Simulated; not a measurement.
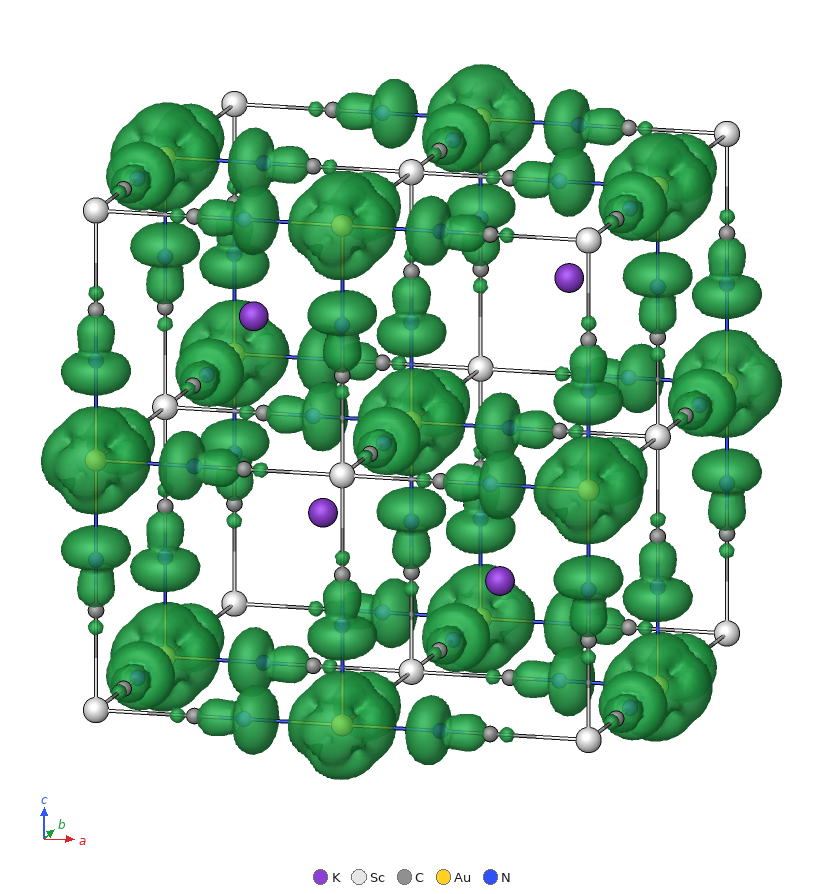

KScAuC6N6. Isosurfaces of the spin density (up minus down) at +0.01 (green) and −0.01 e/Å³ (red), seen slightly off an axis. Sticks mark near contacts.

Space group F-43m; a structure generated by program, which may or may not match a known phase; spin-polarised.

Computed with DFT PBE, scalar-relativistic, plane waves, PAW.

The density is the valence pseudo-density of a PAW calculation; it isn't the true density close to the nuclei.

Question: Where is the spin, and how is it ordered?

Answer: The largest spin moments sit on Au: +0.6 μB (×4) in one cell of 60 atoms: parallel main moments, as the calculation's own cell holds one site of this kind. The cell of the calculation (15 atoms) carries 1.0 μB of net spin moment. Only one sign reaches the isovalue.

Run time: the run behind this (15 atoms in its input, 2 SCF iterations) took 2.4 min of wall time on one thread of AMD EPYC 9R45 (Zen 5), with a peak memory of 2.1 GiB. The host was shared with other jobs. The program was a development build.
